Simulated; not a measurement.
**H-terminated Si(111) with 2 oxygen atoms in back bonds of a 2×2 cell: bands and core levels**

What would XPS and angle-resolved spectra of H-terminated Si(111) with 2 oxygen atoms in back bonds of a 2×2 cell look like?

Method: DFT, PBE, plane-wave PAW, scalar-relativistic; PAW set soft_1.

## Step 1: The structure

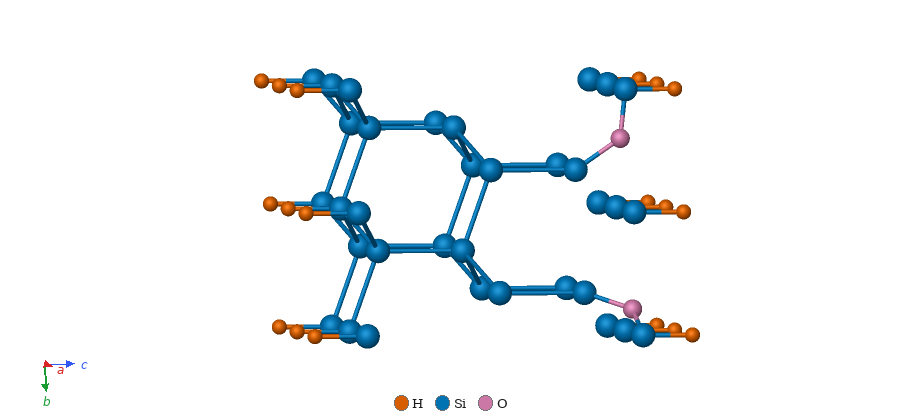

Start, viewed from the side, with the c axis across the page; hydrogen orange, silicon blue, oxygen pink. Some periodic images of atoms are drawn too.

The cell holds 34 atoms: 8 H, 24 Si and 2 O. Its edges and angles: a = 7.679 Å, b = 7.679 Å, c = 24.484 Å, α = 90.0°, β = 90.0°, γ = 60.0°. It derives from Si. How the cell was made: terminated face; group: H; share of top atoms: 1; rest: H; oxygen in back bonds: 2; lower face: H. Regions: ad, 6 atoms (4 H and 2 O); L1, 4 atoms (4 Si); L2, 4 atoms (4 Si); L3, 4 atoms (4 Si); mid, 4 atoms (4 Si); rest, 12 atoms (8 Si and 4 H). Vacuum lies along c.

## Step 2: Relaxing the atoms

Levels and vacuum steps follow bond lengths, so the atoms are relaxed first. 12 atoms are held to stand for the bulk. A dipole correction cancels the field between unlike faces.

input.yaml

```yaml
crystal:
  lattice:
    - [7.6791796437, 0.0, 0.0]
    - [3.8395898218, 6.6503646517, 0.0]
    - [0.0, 0.0, 24.4837769138]
  atoms:
    - { symbol: H, position: [0.0, 0.0, 0.714096398] }
    - { symbol: H, position: [0.5, 0.0, 0.714096398] }
    - { symbol: H, position: [0.0, 0.5, 0.714096398] }
    - { symbol: H, position: [0.5, 0.5, 0.714096398] }
    - { symbol: Si, position: [0.0, 0.0, 0.658140979] }
    - { symbol: Si, position: [0.5, 0.0, 0.658140979] }
    - { symbol: Si, position: [0.0, 0.5, 0.658140979] }
    - { symbol: Si, position: [0.5, 0.5, 0.658140979] }
    - { symbol: O, position: [0.897870705, 0.20425859, 0.652346265] }
    - { symbol: O, position: [0.897870705, 0.897870705, 0.652346265] }
    - { symbol: Si, position: [0.833333333, 0.333333333, 0.601623842] }
    - { symbol: Si, position: [0.333333333, 0.333333333, 0.601623842] }
    - { symbol: Si, position: [0.833333333, 0.833333333, 0.601623842] }
    - { symbol: Si, position: [0.333333333, 0.833333333, 0.601623842] }
    - { symbol: Si, position: [0.833333333, 0.333333333, 0.505590498] }
    - { symbol: Si, position: [0.333333333, 0.333333333, 0.505590498] }
    - { symbol: Si, position: [0.833333333, 0.833333333, 0.505590498] }
    - { symbol: Si, position: [0.333333333, 0.833333333, 0.505590498] }
    - { symbol: Si, position: [0.166666667, 0.166666667, 0.473579383] }
    - { symbol: Si, position: [0.666666667, 0.166666667, 0.473579383] }
    - { symbol: Si, position: [0.166666667, 0.666666667, 0.473579383] }
    - { symbol: Si, position: [0.666666667, 0.666666667, 0.473579383] }
    - { symbol: Si, position: [0.166666667, 0.166666667, 0.377546039] }
    - { symbol: Si, position: [0.666666667, 0.166666667, 0.377546039] }
    - { symbol: Si, position: [0.166666667, 0.666666667, 0.377546039] }
    - { symbol: Si, position: [0.666666667, 0.666666667, 0.377546039] }
    - { symbol: Si, position: [0.0, 0.0, 0.345534924] }
    - { symbol: Si, position: [0.5, 0.0, 0.345534924] }
    - { symbol: Si, position: [0.0, 0.5, 0.345534924] }
    - { symbol: Si, position: [0.5, 0.5, 0.345534924] }
    - { symbol: H, position: [0.0, 0.0, 0.285903602] }
    - { symbol: H, position: [0.5, 0.0, 0.285903602] }
    - { symbol: H, position: [0.0, 0.5, 0.285903602] }
    - { symbol: H, position: [0.5, 0.5, 0.285903602] }
kpoints:
  mp_grid: { grid: [3, 3, 1] }
scf:
  occupations: { method: fermi_dirac, width: 0.02 }
  n_extra_bands: 24
hamiltonian:
  xc: pbe
  pseudopotentials: { kind: paw, paw: { folder: soft_1 } }
output:
  forces: true
  write_potential: true
  volumetric_format: []
efield:
  axis: 3
  dipole_correction: true
relax:
  f_tol: 0.03
  max_steps: 70
  constraints: [{ sites: [22, 23, 24, 25, 26, 27, 28, 29, 30, 31, 32, 33] }]
```

The run is started by

```console
$ dft run input.yaml --threads 4 --pin off --max-ram 11264MiB --backend cpu --events-out ev --progress --plain --runs-dir out
```

Numbers of over 12 decimals in the logs are rounded to 6 here.

The program printed:

```text
scf.n_extra_bands = 24 over 58 filled bands (N_el = 116.0): the run solves 82 bands
Engine: dft, aarch64-unknown-linux-gnu
Pseudopotentials: kind: paw
Pseudopotential: H, paw, valence charge 1, recommended cutoff 420 eV (normal), soft_1/H.paw
Pseudopotential: Si, paw, valence charge 4, recommended cutoff 420 eV (normal), soft_1/Si.paw
Pseudopotential: O, paw, valence charge 6, recommended cutoff 420 eV (normal), soft_1/O.paw
Functional definition: PBE
  parameter kappa = 0.804
  parameter beta = 0.066725
  exchange = pbe_x(kappa = kappa, mu = beta*pi^2/3)
  correlation = pbe_c(beta = beta)
Crystal: 34 atoms, lattice volume = 1250.370 Å³
Basis set: ecut = 420 eV, 24399 PW (Γ), exchange–correlation on 108×108×360 points (8 copies of the dense FFT grid, shifted against one another)
Bands: 82, of which v1, the nominal top of the filled ones, is band 58 counted from 1 (57 counted from 0)
Symmetry: 2 space group operations
Space group: Cm (ITA 8), of the structure as read, at distance tolerance 1.1e-4 Å
k-points: 4 of 9 (time reversal used)
Non-local potential: H, projectors of the file, l = 0: 2, l = 1: 1
Non-local potential: Si, projectors of the file, l = 0: 2, l = 1: 2, l = 2: 1
Non-local potential: O, projectors of the file, l = 0: 2, l = 1: 2, l = 2: 1
PAW form: soft (Blöchl's): semilocal exchange-correlation on the pseudo side does not see the compensation charge
PAW one-centre angular grid: H, 110 points (default); XC on 64 Gauss nodes
PAW one-centre angular grid: Si, 110 points (default); XC on 64 Gauss nodes
PAW one-centre angular grid: O, 110 points (default); XC on 64 Gauss nodes
Initial density: superposition of atomic densities (neutral atoms: chi_scale 0, normalization atom)
Initial wavefunctions: pseudopotential atomic-orbital guess
Functional: x = pbe(κ = 0.804, μ = 0.219515), c = pbe(β = 0.066725)
SCF iter   1: F=—  HF=-16519.541755 eV  |F-HF|=—  |Δ(HF+E_count)|=         —  Δρ=5.73e-2  dr2=3.66e1  ethr=3.10e-3  p=0.000 e·Å  D=3.74e-8 V/Å  ΔV_dip=-0.00 eV  dr2_dipole=1.83e-1  V_vac-E_F(+/−)=5.74/5.74 eV  ⟨swp⟩=8.0  Hψ=2005  notcnv=0  defer=14
efield: sawtooth ramp at fractional position 0.9500 (placed from the atoms, in the widest stretch of the axis that holds none; the zero of the levels goes with the place), width 0.1000; the density the first Hamiltonian is built on has a dipole p = 0.000 e·Å; the dipole correction subtracts the counter field D = 3.74e-8 V/Å, which shifts the + side's vacuum level by -0.00 eV against the − side's; the planar-averaged density in the ramp window peaks in size at 2.5e-6 e/Å³
preconditioner: auto → Resta (q_TF=auto, 1.836 Å⁻¹)  ε∞=2.7  [insulator: Δε(μ)=0.489 eV  Ē_g=8.385 eV  σ=0.020 eV  W_gap=1.00  n_scr=134 (ndim 8)  ℏωp=11.0 eV  f_vac=0.471  D(μ)=0.00/eV (n_scr^D=0)  ε∞_Penn≈2.7  vacuum switching on, ρ_ref=5.1e-3 e/Å³]
SCF iter   2: F=—  HF=-16510.371607 eV  |F-HF|=—  |Δ(HF+E_count)|=    9.17e0  Δρ=2.38e-2  dr2=1.88e1  ethr=3.10e-3  p=-0.285 e·Å  D=-4.12e-2 V/Å  ΔV_dip=1.01 eV  dr2_dipole=5.30e0  V_vac-E_F(+/−)=5.67/4.66 eV  ⟨swp⟩=4.2  Hψ=1010  notcnv=0  defer=63
preconditioner: auto → LDOS  [insulator: Δε(μ)=0.057 eV  Ē_g=7.908 eV  σ=0.020 eV  W_gap=0.57  n_scr=134 (ndim 8)  ℏωp=11.1 eV  f_vac=0.479  D(μ)=12.74/eV (n_scr^D=52)  ε∞_Penn≈3.0  β→1.0]
SCF iter   3: F=—  HF=-16508.286167 eV  |F-HF|=—  |Δ(HF+E_count)|=    2.09e0  Δρ=5.74e-3  dr2=1.30e0  ethr=3.10e-3  p=0.094 e·Å  D=1.36e-2 V/Å  ΔV_dip=-0.33 eV  dr2_dipole=1.54e-1  V_vac-E_F(+/−)=3.48/3.82 eV  ⟨swp⟩=4.0  Hψ=680  notcnv=0  defer=60
SCF iter   4: F=—  HF=-16508.273997 eV  |F-HF|=—  |Δ(HF+E_count)|=   1.22e-2  Δρ=4.23e-3  dr2=4.83e-1  ethr=1.12e-3  p=-0.020 e·Å  D=-2.88e-3 V/Å  ΔV_dip=0.07 eV  dr2_dipole=2.26e-3  V_vac-E_F(+/−)=3.79/3.72 eV  ⟨swp⟩=3.5  Hψ=547  notcnv=0  defer=64
SCF iter   5: F=—  HF=-16508.195051 eV  |F-HF|=—  |Δ(HF+E_count)|=   7.89e-2  Δρ=1.33e-3  dr2=3.44e-2  ethr=4.16e-4  p=0.004 e·Å  D=6.08e-4 V/Å  ΔV_dip=-0.01 eV  dr2_dipole=4.66e-3  V_vac-E_F(+/−)=3.56/3.57 eV  ⟨swp⟩=3.0  Hψ=490  notcnv=0  defer=64
SCF iter   6: F=—  HF=-16508.193911 eV  |F-HF|=—  |Δ(HF+E_count)|=   1.14e-3  Δρ=3.86e-4  dr2=6.64e-3  ethr=2.97e-5  p=0.004 e·Å  D=5.62e-4 V/Å  ΔV_dip=-0.01 eV  dr2_dipole=1.95e-3  V_vac-E_F(+/−)=3.56/3.57 eV  ⟨swp⟩=2.5  Hψ=619  notcnv=0  defer=64
SCF iter   7: F=—  HF=-16508.193861 eV  |F-HF|=—  |Δ(HF+E_count)|=   4.94e-5  Δρ=1.16e-4  dr2=7.63e-4  ethr=5.72e-6  p=-0.003 e·Å  D=-4.01e-4 V/Å  ΔV_dip=0.01 eV  dr2_dipole=2.16e-4  V_vac-E_F(+/−)=3.56/3.55 eV  ⟨swp⟩=2.2  Hψ=419  notcnv=0  defer=64
SCF iter   8: F=—  HF=-16508.193897 eV  |F-HF|=—  |Δ(HF+E_count)|=   3.63e-5  Δρ=3.46e-5  dr2=4.55e-5  ethr=6.58e-7  p=-0.004 e·Å  D=-6.20e-4 V/Å  ΔV_dip=0.02 eV  dr2_dipole=1.04e-5  V_vac-E_F(+/−)=3.56/3.55 eV  ⟨swp⟩=2.8  Hψ=475  notcnv=0  defer=64
SCF iter   9: F=-16508.193900 eV  HF=-16508.193901 eV  |F-HF|=1.67e-6  |Δ(HF+E_count)|=   3.85e-6  Δρ=8.83e-6  dr2=3.68e-6  ethr=1.94e-8  p=-0.005 e·Å  D=-7.08e-4 V/Å  ΔV_dip=0.02 eV  dr2_dipole=3.51e-7  V_vac-E_F(+/−)=3.56/3.55 eV  ⟨swp⟩=14.0  Hψ=3244  notcnv=0
SCF 1 converged in 9 iterations: F = -16508.193900 eV  dr2 = 3.68e-6
  greatest PAW one-centre occupation: 0.902 electrons in one spin orbital (limit 2), on the O atom at site 9 (counted from 0), in its partial waves of l = 0
relax step   1: F+E_penalty+E_count = -16508.19389968 eV  Δ(F+E_penalty+E_count) = +0.000e0 eV  max|allowed force component| = 1.664e1 eV/Å  Δτ_max = 0.0000 Å  (9 SCF iters, dr2 threshold 2.25e-5 eV, accepted)
Initial density: handed on by an earlier stage of this run
Initial wavefunctions: those handed on with the density
iter 1 solved again at ethr=8.18e-4 eV; its pass at ethr=3.10e-3 eV (dr2=9.49e-1 eV) is discarded
SCF iter   1: F=—  HF=-16516.394864 eV  |F-HF|=—  |Δ(HF+E_count)|=         —  Δρ=1.06e-2  dr2=1.02e0  ethr=8.18e-4  p=-0.005 e·Å  D=-7.08e-4 V/Å  ΔV_dip=0.02 eV  dr2_dipole=1.66e-2  V_vac-E_F(+/−)=3.78/3.76 eV  ⟨swp⟩=1.0  Hψ=1556  notcnv=0  defer=48
efield: sawtooth ramp at fractional position 0.9500 (handed on by an earlier solve), width 0.1000; the density the first Hamiltonian is built on has a dipole p = -0.005 e·Å; the dipole correction subtracts the counter field D = -7.08e-4 V/Å, which shifts the + side's vacuum level by +0.02 eV against the − side's; the planar-averaged density in the ramp window peaks in size at 2.5e-6 e/Å³
[...]
SCF iter   5: F=—  HF=-16520.777265 eV  |F-HF|=—  |Δ(HF+E_count)|=   3.85e-4  Δρ=6.96e-6  dr2=9.43e-7  ethr=1.06e-8  p=-0.114 e·Å  D=-1.65e-2 V/Å  ΔV_dip=0.40 eV  dr2_dipole=4.19e-9  V_vac-E_F(+/−)=4.54/4.13 eV  ⟨swp⟩=2.0  Hψ=480  notcnv=0  defer=69
SCF iter   6: F=—  HF=-16520.777265 eV  |F-HF|=—  |Δ(HF+E_count)|=   1.20e-7  Δρ=2.16e-6  dr2=1.08e-7  ethr=8.13e-10  p=-0.114 e·Å  D=-1.65e-2 V/Å  ΔV_dip=0.40 eV  dr2_dipole=5.67e-9  V_vac-E_F(+/−)=4.54/4.13 eV  ⟨swp⟩=2.0  Hψ=439  notcnv=0  defer=69
SCF iter   7: F=-16520.777265 eV  HF=-16520.777265 eV  |F-HF|=4.68e-9  |Δ(HF+E_count)|=   2.86e-8  Δρ=1.00e-6  dr2=1.44e-8  ethr=8.62e-11  p=-0.114 e·Å  D=-1.65e-2 V/Å  ΔV_dip=0.40 eV  dr2_dipole=1.87e-11  V_vac-E_F(+/−)=4.54/4.13 eV  ⟨swp⟩=10.2  Hψ=2312  notcnv=0
SCF 10 converged in 7 iterations: F = -16520.777265 eV  dr2 = 1.44e-8
relax step  10: F+E_penalty+E_count = -16520.77726474 eV  Δ(F+E_penalty+E_count) = -8.879e-4 eV  max|allowed force component| = 2.040e-2 eV/Å  Δτ_max = 0.0156 Å  (7 SCF iters, accepted)
NSCF: frozen V_eff on 4 k-points
the band table was solved once a step of the walk had ended and its energy, with any forces and stress, was formed, with the checks that follow a solve (2397 applications of the Hamiltonian). They found nothing against the state; the energy, forces and stress were not computed again (output.eigenvalues in the input reference)
WARN: The output density's exchange-correlation potential varies sharply where the density is thin. Do not read a vacuum level from v_tot or v_xc, or from such a field of the output density. On a cell that repeats whose density bears no net charge and no dipole along the vacuum's axis use v_es (v_loc + v_h of the components); under efield.dipole_correction with no amplitude use v_es + v_field, which holds any externa [...]
SCF converged after 7 iterations
Free energy (F): -16520.777265 eV
Harris-Foulkes:  -16520.777265 eV  (|F-HF|=4.68e-9)
Internal energy: -16520.777265 eV  (E = F + TS)
E sigma→0 (E₀):  -16520.777265 eV
Fermi energy:    0.109380 eV
Dipole field:    D = -0.016456 V/Å  (p = -0.113709 e·Å, saw-weighted, corrected)
Work function:   Φ+ = 4.5352 eV   Φ− = 4.1323 eV
Levels:          The Fermi level and band energies are counted from a zero that moves with the ramp; work functions are not
--- Per-component energies (eV) ---
  E_band       = -684.876078
  E_kinetic    = 1434.348178
  E_local      = -33436.700197  (includes V_loc(G=0)·N_el)
  E_nonlocal   = 659.079198
  E_hartree    = 16106.387241
  E_xc         = -1569.765514
  E_vxc        = -1420.516094  (∫ρ·V_xc dr)
  E_paw        = -12611.003081  (= ΣΔE_a)
  E_vpaw       = -134.262943  (= ΣTr[D̂ρ^β])
  E_aug_tail   = -0.005384  (compensation charges beyond the density's cutoff)
  E_efield     = 0.000936  (sawtooth field / dipole correction)
  E_vefield    = 0.413817  (∫n·V_field dr)
  E_ewald      = 12896.881359
  E_smearing   = -0.000000  (= −TS)
  E_closure    = 0.000000  (closes the sum)
  Σ components = -16520.777265   (vs F -16520.777265, Δ=0.00e0)
--- Forces (eV/Å), atoms counted from 1 ---
  atom   1  H      0.00885431    -0.00511204     0.01021416
  atom   2  H      0.00111007    -0.00269513     0.00250127
  atom   3  H     -0.00550967     0.00318101     0.00236224
  atom   4  H      0.00288908     0.00038621     0.00250127
  atom   5  Si    -0.02040154     0.01177884    -0.01972971
  atom   6  Si     0.00226746     0.01049907    -0.00352370
  atom   7  Si     0.00490675    -0.00283291     0.00163801
  atom   8  Si    -0.00795873    -0.00721322    -0.00352370
  atom   9  O      0.00680835    -0.00498811    -0.00970382
  atom  10  O      0.00772401    -0.00340215    -0.00970382
  atom  11  Si    -0.00335254    -0.00851434     0.00696098
  atom  12  Si    -0.00505129     0.00291636    -0.00567009
  atom  13  Si     0.00569736     0.00716056     0.00696098
  atom  14  Si    -0.00012025     0.00006943     0.01770922
  atom  15  Si    -0.00142464     0.00065163     0.00914796
  atom  16  Si     0.00144484    -0.00083418    -0.00012046
  atom  17  Si    -0.00127665     0.00090796     0.00914796
  atom  18  Si     0.00000080    -0.00000046    -0.00238721
  atom  19  Si     0.00037963     0.00488901    -0.00418775
  atom  20  Si     0.00492098    -0.00284113    -0.00406715
  atom  21  Si    -0.00404419    -0.00277327    -0.00418775
  atom  22  Si     0.00354619    -0.00204739    -0.00656906
  atom  23  Si    -0.06786357     0.03234763    -0.17201763
  atom  24  Si     0.02653099    -0.01531767    -0.25055378
  atom  25  Si    -0.06194565     0.04259776    -0.17201763
  atom  26  Si     0.10835653    -0.06255967     0.28163543
  atom  27  Si    -0.00131143     0.00075715     0.80841195
  atom  28  Si     0.02422137     0.05105328     0.89298513
  atom  29  Si     0.01302519    -0.00752009     0.81284485
  atom  30  Si    -0.03210275    -0.04650296     0.89298513
  atom  31  H      0.00023526    -0.00013583    -0.77539437
  atom  32  H     -0.01885044    -0.02798277    -0.76915638
  atom  33  H     -0.00651328     0.00376044    -0.77628417
  atom  34  H      0.01480857     0.03031634    -0.76915638
  max |Σ_I F_I| component: 5.20e-5 eV/Å
--- Band table (eV) ---
  k-point 0: bands = [... 54 lower, -1.0493, -0.6954, -0.5457, -0.4421, 0.6608, 0.8008, 0.8455, 0.9990, ... 20 higher]
  k-point 1: bands = [... 54 lower, -1.5909, -1.3415, -1.0891, -0.8143, 0.8746, 1.2344, 1.5007, 1.6464, ... 20 higher]
  k-point 2: bands = [... 54 lower, -1.4411, -1.2733, -1.0644, -0.7878, 0.8584, 1.1478, 1.5573, 1.7066, ... 20 higher]
  k-point 3: bands = [... 54 lower, -1.7244, -1.6682, -1.2797, -1.1950, 1.4251, 1.6528, 2.0260, 2.1627, ... 20 higher]
--- Relaxed structure (10 steps of the walk, 10 accepted, 0 SCFs on fresh bases) ---
  F+E_penalty+E_count = -16520.77726474 eV   max|allowed force component| = 2.040e-2 eV/Å
  atoms:
    - { symbol: H, position: [0.175698, -0.087849, 0.720661] }
    - { symbol: H, position: [0.478915, 0.006421, 0.694359] }
    - { symbol: H, position: [0.00227865, 0.498861, 0.691215] }
    - { symbol: H, position: [0.478915, 0.514664, 0.694359] }
    - { symbol: Si, position: [0.079620, -0.039810, 0.665740] }
    - { symbol: Si, position: [0.486914, 0.00440491, 0.633035] }
    - { symbol: Si, position: [0.000667097, 0.499666, 0.629981] }
    - { symbol: Si, position: [0.486914, 0.508681, 0.633035] }
    - { symbol: O, position: [0.926314, 0.200064, 0.659919] }
    - { symbol: O, position: [0.926314, 0.873622, 0.659919] }
    - { symbol: Si, position: [0.819326, 0.354044, 0.606510] }
    - { symbol: Si, position: [0.331123, 0.334439, 0.599929] }
    - { symbol: Si, position: [0.819326, 0.826630, 0.606510] }
    - { symbol: Si, position: [0.328666, 0.835667, 0.599758] }
    - { symbol: Si, position: [0.834399, 0.324471, 0.508851] }
    - { symbol: Si, position: [0.331826, 0.334087, 0.504607] }
    - { symbol: Si, position: [0.834399, 0.841131, 0.508851] }
    - { symbol: Si, position: [0.331390, 0.834305, 0.504430] }
    - { symbol: Si, position: [0.163924, 0.167806, 0.473482] }
    - { symbol: Si, position: [0.664668, 0.167666, 0.472963] }
    - { symbol: Si, position: [0.163924, 0.668270, 0.473482] }
    - { symbol: Si, position: [0.671496, 0.664252, 0.476318] }
    - { symbol: Si, position: [0.166667, 0.166667, 0.377546039] }
    - { symbol: Si, position: [0.666666667, 0.1666666665, 0.377546039] }
    - { symbol: Si, position: [0.166667, 0.6666666665, 0.377546039] }
    - { symbol: Si, position: [0.666667, 0.666667, 0.377546039] }
    - { symbol: Si, position: [0.0, 0.0, 0.345535] }
    - { symbol: Si, position: [0.500000, 0.0, 0.345535] }
    - { symbol: Si, position: [2.7755575615628914e-17, 0.5, 0.345535] }
    - { symbol: Si, position: [0.5, 0.5, 0.345535] }
    - { symbol: H, position: [0.0, 0.0, 0.285903602] }
    - { symbol: H, position: [0.500000, 0.0, 0.285903602] }
    - { symbol: H, position: [2.7755575615628914e-17, 0.5, 0.285903602] }
    - { symbol: H, position: [0.5, 0.5, 0.285903602] }
```

The job ended after 2.2 min (4 threads of Arm Neoverse V1, shared host; peak memory 2.2 GiB).

(Continued in part 2 of 3.)

[Logs are printed without paths, hosts, clocks, repeated set-up lines and the standing remarks that a program may print on its own settings, such as how far it seeks lower states.]

[Hosts, paths, dates, database ids (printed as entryN), source tags and the programs' standing remarks are cut or masked in the printed files.]

[Maps of the electrostatic potential energy from the program leave out the sawtooth potential of an applied field or a dipole correction, so their vacuum need not be flat; work functions include it.]
